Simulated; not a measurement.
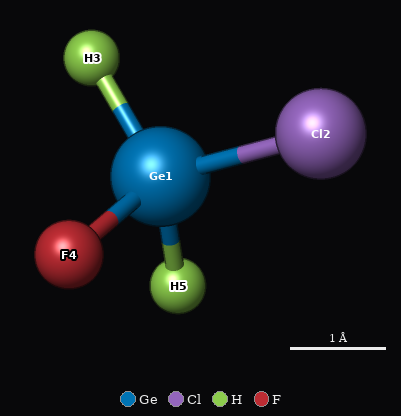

Fig. 1: The starting structure (ball-and-stick view, seen at a tilt; atoms are numbered from 1 in the order of the input). Sticks mark near contacts.

GeH2ClF: molecular dynamics (part 1 of 3)

GeH2ClF, computed with RHF/def2-SVP.

It belongs to a series of runs on one base structure; here: dynamics from the last frame of an earlier run. Figures and captions count atoms from 1; the log counts them from 0 in places.

**What the program printed**
```
Engine: dft, x86_64-unknown-linux-gnu
Functional definition: HF
  exchange = exact_x
  correlation = 0
758 factors; integrals over basis functions are off by at most 3.9e-4 eV
mean field evaluation 1: about -71701.4228 eV, gradient 2.9e1 eV
mean field evaluation 2: about -71701.4478 eV, gradient 2.9e1 eV
mean field evaluation 4: about -71703.2799 eV, gradient 1.8e0 eV
mean field evaluation 8: about -71703.2964 eV, gradient 7.7e-5 eV
mean field -71703.29636912 eV, -2635.0475393254 hartree, gradient 2.4e-5 eV, S^2 0.000000; 0 other end points of the search recorded, 0 dependent functions left out
the calculation of the forces begins
reference -71703.29636912 eV, -2635.0475393254 hartree; 30, 30 occupied and 44, 44 virtual orbitals, 758 factors
md step     0: t =     0.00 fs  T =  1500.0 K  F+E_penalty+E_count = -71703.29636912 eV  E_kin = 0.581670 eV  conserved = -71702.71469913 eV  (32 SCF iters)
these checks for a lower state are left out or cut short: starts, cluster_reference, orbital_swaps, neighbouring_geometries, increment
758 factors; integrals over basis functions are off by at most 3.9e-4 eV
mean field evaluation 16: about -71703.2956 eV, gradient 3.1e-3 eV
mean field -71703.29555409 eV, -2635.0475093733 hartree, gradient 4.2e-5 eV, S^2 0.000000; 0 other end points of the search recorded, 0 dependent functions left out
the calculation of the forces begins
reference -71703.29555409 eV, -2635.0475093733 hartree; 30, 30 occupied and 44, 44 virtual orbitals, 758 factors
md step     1: t =     0.50 fs  T =  1498.4 K  F+E_penalty+E_count = -71703.29555409 eV  E_kin = 0.581045 eV  conserved = -71702.71450870 eV  (33 SCF iters)
[... from here on the SCF iterations and repeated set-up lines of each step are left out, up to the last step ...]
md step     2: t =     1.00 fs  T =  1479.5 K  F+E_penalty+E_count = -71703.28796544 eV  E_kin = 0.573728 eV  conserved = -71702.71423791 eV  (34 SCF iters)
md step     3: t =     1.50 fs  T =  1454.3 K  F+E_penalty+E_count = -71703.27790610 eV  E_kin = 0.563946 eV  conserved = -71702.71395998 eV  (34 SCF iters)
md step     4: t =     2.00 fs  T =  1433.8 K  F+E_penalty+E_count = -71703.26974429 eV  E_kin = 0.555986 eV  conserved = -71702.71375799 eV  (34 SCF iters)
md step     5: t =     2.50 fs  T =  1426.0 K  F+E_penalty+E_count = -71703.26665879 eV  E_kin = 0.552966 eV  conserved = -71702.71369284 eV  (34 SCF iters)
md step     6: t =     3.00 fs  T =  1433.7 K  F+E_penalty+E_count = -71703.26972087 eV  E_kin = 0.555942 eV  conserved = -71702.71377896 eV  (34 SCF iters)
md step     7: t =     3.50 fs  T =  1453.6 K  F+E_penalty+E_count = -71703.27767373 eV  E_kin = 0.563693 eV  conserved = -71702.71398050 eV  (35 SCF iters)
md step     8: t =     4.00 fs  T =  1478.3 K  F+E_penalty+E_count = -71703.28746911 eV  E_kin = 0.573240 eV  conserved = -71702.71422887 eV  (34 SCF iters)
md step     9: t =     4.50 fs  T =  1497.9 K  F+E_penalty+E_count = -71703.29529166 eV  E_kin = 0.580837 eV  conserved = -71702.71445465 eV  (34 SCF iters)
md step    10: t =     5.00 fs  T =  1503.5 K  F+E_penalty+E_count = -71703.29762574 eV  E_kin = 0.583017 eV  conserved = -71702.71460915 eV  (34 SCF iters)
md step    11: t =     5.50 fs  T =  1488.8 K  F+E_penalty+E_count = -71703.29201490 eV  E_kin = 0.577341 eV  conserved = -71702.71467403 eV  (34 SCF iters)
md step    12: t =     6.00 fs  T =  1451.1 K  F+E_penalty+E_count = -71703.27737280 eV  E_kin = 0.562717 eV  conserved = -71702.71465606 eV  (34 SCF iters)
md step    13: t =     6.50 fs  T =  1390.8 K  F+E_penalty+E_count = -71703.25391671 eV  E_kin = 0.539343 eV  conserved = -71702.71457365 eV  (34 SCF iters)
md step    14: t =     7.00 fs  T =  1311.2 K  F+E_penalty+E_count = -71703.22290063 eV  E_kin = 0.508452 eV  conserved = -71702.71444864 eV  (34 SCF iters)
md step    15: t =     7.50 fs  T =  1217.2 K  F+E_penalty+E_count = -71703.18630067 eV  E_kin = 0.472005 eV  conserved = -71702.71429615 eV  (34 SCF iters)
md step    16: t =     8.00 fs  T =  1115.2 K  F+E_penalty+E_count = -71703.14656246 eV  E_kin = 0.432435 eV  conserved = -71702.71412771 eV  (35 SCF iters)
md step    17: t =     8.50 fs  T =  1012.1 K  F+E_penalty+E_count = -71703.10641466 eV  E_kin = 0.392462 eV  conserved = -71702.71395242 eV  (34 SCF iters)
md step    18: t =     9.00 fs  T =   915.3 K  F+E_penalty+E_count = -71703.06871269 eV  E_kin = 0.354934 eV  conserved = -71702.71377862 eV  (34 SCF iters)
md step    19: t =     9.50 fs  T =   832.0 K  F+E_penalty+E_count = -71703.03625680 eV  E_kin = 0.322633 eV  conserved = -71702.71362391 eV  (34 SCF iters)
md step    20: t =    10.00 fs  T =   768.5 K  F+E_penalty+E_count = -71703.01151243 eV  E_kin = 0.298001 eV  conserved = -71702.71351146 eV  (35 SCF iters)
md step    21: t =    10.50 fs  T =   729.2 K  F+E_penalty+E_count = -71702.99624392 eV  E_kin = 0.282777 eV  conserved = -71702.71346719 eV  (34 SCF iters)
md step    22: t =    11.00 fs  T =   715.9 K  F+E_penalty+E_count = -71702.99111388 eV  E_kin = 0.277603 eV  conserved = -71702.71351106 eV  (35 SCF iters)
md step    23: t =    11.50 fs  T =   726.5 K  F+E_penalty+E_count = -71702.99537444 eV  E_kin = 0.281722 eV  conserved = -71702.71365249 eV  (34 SCF iters)
md step    24: t =    12.00 fs  T =   755.3 K  F+E_penalty+E_count = -71703.00676848 eV  E_kin = 0.292891 eV  conserved = -71702.71387711 eV  (35 SCF iters)
md step    25: t =    12.50 fs  T =   793.3 K  F+E_penalty+E_count = -71703.02175980 eV  E_kin = 0.307610 eV  conserved = -71702.71415000 eV  (34 SCF iters)
md step    26: t =    13.00 fs  T =   829.5 K  F+E_penalty+E_count = -71703.03609251 eV  E_kin = 0.321673 eV  conserved = -71702.71441937 eV  (34 SCF iters)
md step    27: t =    13.50 fs  T =   853.5 K  F+E_penalty+E_count = -71703.04560925 eV  E_kin = 0.330984 eV  conserved = -71702.71462570 eV  (34 SCF iters)
md step    28: t =    14.00 fs  T =   857.3 K  F+E_penalty+E_count = -71703.04717692 eV  E_kin = 0.332462 eV  conserved = -71702.71471532 eV  (34 SCF iters)
md step    29: t =    14.50 fs  T =   837.7 K  F+E_penalty+E_count = -71703.03951331 eV  E_kin = 0.324859 eV  conserved = -71702.71465439 eV  (34 SCF iters)
md step    30: t =    15.00 fs  T =   797.5 K  F+E_penalty+E_count = -71703.02368669 eV  E_kin = 0.309242 eV  conserved = -71702.71444473 eV  (34 SCF iters)
md step    31: t =    15.50 fs  T =   745.1 K  F+E_penalty+E_count = -71703.00306321 eV  E_kin = 0.288933 eV  conserved = -71702.71413064 eV  (34 SCF iters)
md step    32: t =    16.00 fs  T =   693.2 K  F+E_penalty+E_count = -71702.98258789 eV  E_kin = 0.268792 eV  conserved = -71702.71379637 eV  (34 SCF iters)
md step    33: t =    16.50 fs  T =   654.9 K  F+E_penalty+E_count = -71702.96748264 eV  E_kin = 0.253943 eV  conserved = -71702.71353939 eV  (35 SCF iters)
md step    34: t =    17.00 fs  T =   640.3 K  F+E_penalty+E_count = -71702.96174374 eV  E_kin = 0.248308 eV  conserved = -71702.71343587 eV  (35 SCF iters)
md step    35: t =    17.50 fs  T =   653.7 K  F+E_penalty+E_count = -71702.96698299 eV  E_kin = 0.253475 eV  conserved = -71702.71350787 eV  (35 SCF iters)
md step    36: t =    18.00 fs  T =   692.1 K  F+E_penalty+E_count = -71702.98208018 eV  E_kin = 0.268363 eV  conserved = -71702.71371681 eV  (35 SCF iters)
md step    37: t =    18.50 fs  T =   747.2 K  F+E_penalty+E_count = -71703.00374623 eV  E_kin = 0.289759 eV  conserved = -71702.71398679 eV  (35 SCF iters)
md step    38: t =    19.00 fs  T =   808.3 K  F+E_penalty+E_count = -71703.02767393 eV  E_kin = 0.313436 eV  conserved = -71702.71423811 eV  (34 SCF iters)
md step    39: t =    19.50 fs  T =   864.8 K  F+E_penalty+E_count = -71703.04975917 eV  E_kin = 0.335342 eV  conserved = -71702.71441747 eV  (34 SCF iters)
md step    40: t =    20.00 fs  T =   908.9 K  F+E_penalty+E_count = -71703.06695718 eV  E_kin = 0.352451 eV  conserved = -71702.71450593 eV  (34 SCF iters)
md step    41: t =    20.50 fs  T =   936.4 K  F+E_penalty+E_count = -71703.07762172 eV  E_kin = 0.363109 eV  conserved = -71702.71451247 eV  (35 SCF iters)
md step    42: t =    21.00 fs  T =   946.3 K  F+E_penalty+E_count = -71703.08141420 eV  E_kin = 0.366955 eV  conserved = -71702.71445941 eV  (35 SCF iters)
md step    43: t =    21.50 fs  T =   940.3 K  F+E_penalty+E_count = -71703.07899074 eV  E_kin = 0.364621 eV  conserved = -71702.71437004 eV  (34 SCF iters)
md step    44: t =    22.00 fs  T =   921.7 K  F+E_penalty+E_count = -71703.07165826 eV  E_kin = 0.357398 eV  conserved = -71702.71425983 eV  (35 SCF iters)
md step    45: t =    22.50 fs  T =   894.8 K  F+E_penalty+E_count = -71703.06111848 eV  E_kin = 0.346981 eV  conserved = -71702.71413729 eV  (35 SCF iters)
md step    46: t =    23.00 fs  T =   864.7 K  F+E_penalty+E_count = -71703.04931751 eV  E_kin = 0.335311 eV  conserved = -71702.71400625 eV  (35 SCF iters)
md step    47: t =    23.50 fs  T =   836.8 K  F+E_penalty+E_count = -71703.03836127 eV  E_kin = 0.324489 eV  conserved = -71702.71387227 eV  (35 SCF iters)
md step    48: t =    24.00 fs  T =   816.6 K  F+E_penalty+E_count = -71703.03041164 eV  E_kin = 0.316668 eV  conserved = -71702.71374360 eV  (35 SCF iters)
md step    49: t =    24.50 fs  T =   809.4 K  F+E_penalty+E_count = -71703.02750509 eV  E_kin = 0.313865 eV  conserved = -71702.71363989 eV  (35 SCF iters)
md step    50: t =    25.00 fs  T =   819.2 K  F+E_penalty+E_count = -71703.03124451 eV  E_kin = 0.317658 eV  conserved = -71702.71358699 eV  (35 SCF iters)
md step    51: t =    25.50 fs  T =   847.9 K  F+E_penalty+E_count = -71703.04241453 eV  E_kin = 0.328808 eV  conserved = -71702.71360629 eV  (35 SCF iters)
md step    52: t =    26.00 fs  T =   894.7 K  F+E_penalty+E_count = -71703.06064205 eV  E_kin = 0.346931 eV  conserved = -71702.71371101 eV  (36 SCF iters)
md step    53: t =    26.50 fs  T =   955.0 K  F+E_penalty+E_count = -71703.08422713 eV  E_kin = 0.370335 eV  conserved = -71702.71389226 eV  (36 SCF iters)
md step    54: t =    27.00 fs  T =  1021.6 K  F+E_penalty+E_count = -71703.11028123 eV  E_kin = 0.396161 eV  conserved = -71702.71412019 eV  (35 SCF iters)
md step    55: t =    27.50 fs  T =  1085.3 K  F+E_penalty+E_count = -71703.13519170 eV  E_kin = 0.420842 eV  conserved = -71702.71434927 eV  (36 SCF iters)
md step    56: t =    28.00 fs  T =  1136.7 K  F+E_penalty+E_count = -71703.15533576 eV  E_kin = 0.440809 eV  conserved = -71702.71452710 eV  (36 SCF iters)
md step    57: t =    28.50 fs  T =  1168.9 K  F+E_penalty+E_count = -71703.16788572 eV  E_kin = 0.453277 eV  conserved = -71702.71460876 eV  (35 SCF iters)
md step    58: t =    29.00 fs  T =  1178.3 K  F+E_penalty+E_count = -71703.17149570 eV  E_kin = 0.456926 eV  conserved = -71702.71456979 eV  (35 SCF iters)
md step    59: t =    29.50 fs  T =  1166.3 K  F+E_penalty+E_count = -71703.16667011 eV  E_kin = 0.452254 eV  conserved = -71702.71441633 eV  (35 SCF iters)
md step    60: t =    30.00 fs  T =  1138.5 K  F+E_penalty+E_count = -71703.15566477 eV  E_kin = 0.441476 eV  conserved = -71702.71418828 eV  (35 SCF iters)
md step    61: t =    30.50 fs  T =  1103.5 K  F+E_penalty+E_count = -71703.14188296 eV  E_kin = 0.427932 eV  conserved = -71702.71395133 eV  (35 SCF iters)
md step    62: t =    31.00 fs  T =  1070.5 K  F+E_penalty+E_count = -71703.12889529 eV  E_kin = 0.415121 eV  conserved = -71702.71377450 eV  (35 SCF iters)
md step    63: t =    31.50 fs  T =  1046.2 K  F+E_penalty+E_count = -71703.11939715 eV  E_kin = 0.405689 eV  conserved = -71702.71370776 eV  (37 SCF iters)
md step    64: t =    32.00 fs  T =  1033.3 K  F+E_penalty+E_count = -71703.11446903 eV  E_kin = 0.400709 eV  conserved = -71702.71375975 eV  (36 SCF iters)
md step    65: t =    32.50 fs  T =  1030.3 K  F+E_penalty+E_count = -71703.11342296 eV  E_kin = 0.399523 eV  conserved = -71702.71389983 eV  (36 SCF iters)
md step    66: t =    33.00 fs  T =  1031.9 K  F+E_penalty+E_count = -71703.11423786 eV  E_kin = 0.400163 eV  conserved = -71702.71407496 eV  (36 SCF iters)
md step    67: t =    33.50 fs  T =  1031.8 K  F+E_penalty+E_count = -71703.11434174 eV  E_kin = 0.400110 eV  conserved = -71702.71423182 eV  (37 SCF iters)
md step    68: t =    34.00 fs  T =  1023.9 K  F+E_penalty+E_count = -71703.11140109 eV  E_kin = 0.397065 eV  conserved = -71702.71433584 eV  (37 SCF iters)
md step    69: t =    34.50 fs  T =  1004.4 K  F+E_penalty+E_count = -71703.10385135 eV  E_kin = 0.389476 eV  conserved = -71702.71437569 eV  (36 SCF iters)
md step    70: t =    35.00 fs  T =   971.5 K  F+E_penalty+E_count = -71703.09109010 eV  E_kin = 0.376732 eV  conserved = -71702.71435786 eV  (36 SCF iters)
md step    71: t =    35.50 fs  T =   926.1 K  F+E_penalty+E_count = -71703.07340546 eV  E_kin = 0.359109 eV  conserved = -71702.71429666 eV  (35 SCF iters)
md step    72: t =    36.00 fs  T =   870.5 K  F+E_penalty+E_count = -71703.05178000 eV  E_kin = 0.337575 eV  conserved = -71702.71420529 eV  (36 SCF iters)
md step    73: t =    36.50 fs  T =   808.7 K  F+E_penalty+E_count = -71703.02769314 eV  E_kin = 0.313600 eV  conserved = -71702.71409289 eV  (36 SCF iters)
md step    74: t =    37.00 fs  T =   745.3 K  F+E_penalty+E_count = -71703.00297804 eV  E_kin = 0.289013 eV  conserved = -71702.71396484 eV  (35 SCF iters)
md step    75: t =    37.50 fs  T =   685.7 K  F+E_penalty+E_count = -71702.97972577 eV  E_kin = 0.265898 eV  conserved = -71702.71382827 eV  (37 SCF iters)
md step    76: t =    38.00 fs  T =   635.6 K  F+E_penalty+E_count = -71702.96017010 eV  E_kin = 0.246478 eV  conserved = -71702.71369191 eV  (37 SCF iters)
md step    77: t =    38.50 fs  T =   600.7 K  F+E_penalty+E_count = -71702.94650210 eV  E_kin = 0.232926 eV  conserved = -71702.71357638 eV  (37 SCF iters)
md step    78: t =    39.00 fs  T =   585.5 K  F+E_penalty+E_count = -71702.94055349 eV  E_kin = 0.227045 eV  conserved = -71702.71350803 eV  (34 SCF iters)
md step    79: t =    39.50 fs  T =   592.8 K  F+E_penalty+E_count = -71702.94339416 eV  E_kin = 0.229884 eV  conserved = -71702.71351031 eV  (36 SCF iters)
md step    80: t =    40.00 fs  T =   622.4 K  F+E_penalty+E_count = -71702.95495773 eV  E_kin = 0.241357 eV  conserved = -71702.71360071 eV  (36 SCF iters)
md step    81: t =    40.50 fs  T =   670.6 K  F+E_penalty+E_count = -71702.97382352 eV  E_kin = 0.260050 eV  conserved = -71702.71377340 eV  (37 SCF iters)
md step    82: t =    41.00 fs  T =   730.6 K  F+E_penalty+E_count = -71702.99731637 eV  E_kin = 0.283316 eV  conserved = -71702.71399999 eV  (36 SCF iters)
md step    83: t =    41.50 fs  T =   793.6 K  F+E_penalty+E_count = -71703.02195724 eV  E_kin = 0.307725 eV  conserved = -71702.71423252 eV  (36 SCF iters)
md step    84: t =    42.00 fs  T =   850.5 K  F+E_penalty+E_count = -71703.04420855 eV  E_kin = 0.329793 eV  conserved = -71702.71441513 eV  (35 SCF iters)
md step    85: t =    42.50 fs  T =   894.5 K  F+E_penalty+E_count = -71703.06134773 eV  E_kin = 0.346851 eV  conserved = -71702.71449657 eV  (34 SCF iters)
md step    86: t =    43.00 fs  T =   922.7 K  F+E_penalty+E_count = -71703.07225291 eV  E_kin = 0.357809 eV  conserved = -71702.71444418 eV  (35 SCF iters)
md step    87: t =    43.50 fs  T =   937.7 K  F+E_penalty+E_count = -71703.07787013 eV  E_kin = 0.363610 eV  conserved = -71702.71426028 eV  (36 SCF iters)
md step    88: t =    44.00 fs  T =   946.8 K  F+E_penalty+E_count = -71703.08115002 eV  E_kin = 0.367162 eV  conserved = -71702.71398851 eV  (35 SCF iters)
md step    89: t =    44.50 fs  T =   961.0 K  F+E_penalty+E_count = -71703.08635523 eV  E_kin = 0.372648 eV  conserved = -71702.71370732 eV  (35 SCF iters)
md step    90: t =    45.00 fs  T =   991.1 K  F+E_penalty+E_count = -71703.09783833 eV  E_kin = 0.384328 eV  conserved = -71702.71350999 eV  (35 SCF iters)
md step    91: t =    45.50 fs  T =  1044.8 K  F+E_penalty+E_count = -71703.11863169 eV  E_kin = 0.405163 eV  conserved = -71702.71346882 eV  (35 SCF iters)
md step    92: t =    46.00 fs  T =  1123.7 K  F+E_penalty+E_count = -71703.14937034 eV  E_kin = 0.435768 eV  conserved = -71702.71360271 eV  (35 SCF iters)
md step    93: t =    46.50 fs  T =  1222.7 K  F+E_penalty+E_count = -71703.18800023 eV  E_kin = 0.474127 eV  conserved = -71702.71387326 eV  (35 SCF iters)
md step    94: t =    47.00 fs  T =  1331.1 K  F+E_penalty+E_count = -71703.23036858 eV  E_kin = 0.516168 eV  conserved = -71702.71420059 eV  (35 SCF iters)
md step    95: t =    47.50 fs  T =  1436.2 K  F+E_penalty+E_count = -71703.27141743 eV  E_kin = 0.556916 eV  conserved = -71702.71450175 eV  (35 SCF iters)
md step    96: t =    48.00 fs  T =  1526.0 K  F+E_penalty+E_count = -71703.30645248 eV  E_kin = 0.591735 eV  conserved = -71702.71471747 eV  (34 SCF iters)
md step    97: t =    48.50 fs  T =  1591.7 K  F+E_penalty+E_count = -71703.33205914 eV  E_kin = 0.617234 eV  conserved = -71702.71482517 eV  (34 SCF iters)
md step    98: t =    49.00 fs  T =  1628.9 K  F+E_penalty+E_count = -71703.34648066 eV  E_kin = 0.631649 eV  conserved = -71702.71483206 eV  (34 SCF iters)
md step    99: t =    49.50 fs  T =  1637.0 K  F+E_penalty+E_count = -71703.34954118 eV  E_kin = 0.634779 eV  conserved = -71702.71476186 eV  (34 SCF iters)
md step   100: t =    50.00 fs  T =  1618.6 K  F+E_penalty+E_count = -71703.34231366 eV  E_kin = 0.627674 eV  conserved = -71702.71463917 eV  (34 SCF iters)
md step   101: t =    50.50 fs  T =  1578.9 K  F+E_penalty+E_count = -71703.32674105 eV  E_kin = 0.612255 eV  conserved = -71702.71448586 eV  (34 SCF iters)
md step   102: t =    51.00 fs  T =  1524.1 K  F+E_penalty+E_count = -71703.30531289 eV  E_kin = 0.591001 eV  conserved = -71702.71431228 eV  (34 SCF iters)
md step   103: t =    51.50 fs  T =  1461.4 K  F+E_penalty+E_count = -71703.28084889 eV  E_kin = 0.566720 eV  conserved = -71702.71412927 eV  (34 SCF iters)
md step   104: t =    52.00 fs  T =  1398.7 K  F+E_penalty+E_count = -71703.25631777 eV  E_kin = 0.542369 eV  conserved = -71702.71394841 eV  (34 SCF iters)
md step   105: t =    52.50 fs  T =  1343.2 K  F+E_penalty+E_count = -71703.23463897 eV  E_kin = 0.520853 eV  conserved = -71702.71378593 eV  (34 SCF iters)
md step   106: t =    53.00 fs  T =  1301.6 K  F+E_penalty+E_count = -71703.21840637 eV  E_kin = 0.504742 eV  conserved = -71702.71366458 eV  (35 SCF iters)
md step   107: t =    53.50 fs  T =  1278.9 K  F+E_penalty+E_count = -71703.20952528 eV  E_kin = 0.495916 eV  conserved = -71702.71360965 eV  (35 SCF iters)
md step   108: t =    54.00 fs  T =  1277.0 K  F+E_penalty+E_count = -71703.20882423 eV  E_kin = 0.495183 eV  conserved = -71702.71364163 eV  (35 SCF iters)
md step   109: t =    54.50 fs  T =  1294.5 K  F+E_penalty+E_count = -71703.21575057 eV  E_kin = 0.501984 eV  conserved = -71702.71376674 eV  (35 SCF iters)
md step   110: t =    55.00 fs  T =  1326.3 K  F+E_penalty+E_count = -71703.22827508 eV  E_kin = 0.514299 eV  conserved = -71702.71397619 eV  (34 SCF iters)
md step   111: t =    55.50 fs  T =  1363.7 K  F+E_penalty+E_count = -71703.24306167 eV  E_kin = 0.528821 eV  conserved = -71702.71424051 eV  (34 SCF iters)
md step   112: t =    56.00 fs  T =  1396.2 K  F+E_penalty+E_count = -71703.25592442 eV  E_kin = 0.541404 eV  conserved = -71702.71452068 eV  (34 SCF iters)
md step   113: t =    56.50 fs  T =  1412.4 K  F+E_penalty+E_count = -71703.26247923 eV  E_kin = 0.547712 eV  conserved = -71702.71476687 eV  (34 SCF iters)
md step   114: t =    57.00 fs  T =  1402.8 K  F+E_penalty+E_count = -71703.25892128 eV  E_kin = 0.543992 eV  conserved = -71702.71492955 eV  (34 SCF iters)
md step   115: t =    57.50 fs  T =  1361.2 K  F+E_penalty+E_count = -71703.24280915 eV  E_kin = 0.527845 eV  conserved = -71702.71496402 eV  (33 SCF iters)
md step   116: t =    58.00 fs  T =  1286.6 K  F+E_penalty+E_count = -71703.21375211 eV  E_kin = 0.498911 eV  conserved = -71702.71484121 eV  (33 SCF iters)
md step   117: t =    58.50 fs  T =  1184.4 K  F+E_penalty+E_count = -71703.17383926 eV  E_kin = 0.459279 eV  conserved = -71702.71456032 eV  (34 SCF iters)
md step   118: t =    59.00 fs  T =  1066.2 K  F+E_penalty+E_count = -71703.12760902 eV  E_kin = 0.413446 eV  conserved = -71702.71416330 eV  (34 SCF iters)
md step   119: t =    59.50 fs  T =   948.0 K  F+E_penalty+E_count = -71703.08136725 eV  E_kin = 0.367632 eV  conserved = -71702.71373486 eV  (34 SCF iters)
md step   120: t =    60.00 fs  T =   847.0 K  F+E_penalty+E_count = -71703.04184800 eV  E_kin = 0.328462 eV  conserved = -71702.71338589 eV  (34 SCF iters)
md step   121: t =    60.50 fs  T =   777.0 K  F+E_penalty+E_count = -71703.01450963 eV  E_kin = 0.301296 eV  conserved = -71702.71321378 eV  (35 SCF iters)
md step   122: t =    61.00 fs  T =   744.7 K  F+E_penalty+E_count = -71703.00205671 eV  E_kin = 0.288797 eV  conserved = -71702.71326005 eV  (35 SCF iters)
md step   123: t =    61.50 fs  T =   748.6 K  F+E_penalty+E_count = -71703.00379961 eV  E_kin = 0.290306 eV  conserved = -71702.71349320 eV  (34 SCF iters)
md step   124: t =    62.00 fs  T =   779.5 K  F+E_penalty+E_count = -71703.01611054 eV  E_kin = 0.302284 eV  conserved = -71702.71382679 eV  (35 SCF iters)
md step   125: t =    62.50 fs  T =   824.1 K  F+E_penalty+E_count = -71703.03371776 eV  E_kin = 0.319557 eV  conserved = -71702.71416067 eV  (34 SCF iters)
md step   126: t =    63.00 fs  T =   868.6 K  F+E_penalty+E_count = -71703.05123728 eV  E_kin = 0.336818 eV  conserved = -71702.71441960 eV  (34 SCF iters)
md step   127: t =    63.50 fs  T =   902.1 K  F+E_penalty+E_count = -71703.06436899 eV  E_kin = 0.349800 eV  conserved = -71702.71456867 eV  (34 SCF iters)
md step   128: t =    64.00 fs  T =   917.7 K  F+E_penalty+E_count = -71703.07048980 eV  E_kin = 0.355881 eV  conserved = -71702.71460910 eV  (34 SCF iters)
```

Timing: the run behind this (5 atoms in its input) took 2.8 min of wall time on one thread of Intel Xeon Platinum 8581C (Emerald Rapids), with a peak memory of 0.15 GiB. Command: `dft run input.yaml --threads 1 --pin off --max-ram 2048MiB --backend cpu --events-out ev --progress --plain --runs-dir out`. The host was shared, and the program was a development build.
